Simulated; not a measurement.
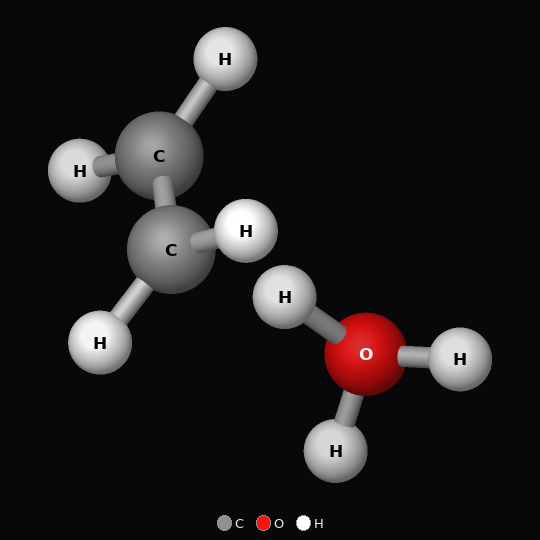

The species has charge +1 and is a spin singlet. Computed geometry: PBE-D4/def2-SVP optimisation. No frequency run is at hand to confirm it as a minimum. Properties computed with RKS PBE-D4/def2-SVP.

Estimate the dispersion correction.

−8.7 kJ/mol.

Cost: the run behind this (10 atoms in its input) took 22 s of wall time on 2 threads of Arm Neoverse V2. The host was shared, and the program was a development build.
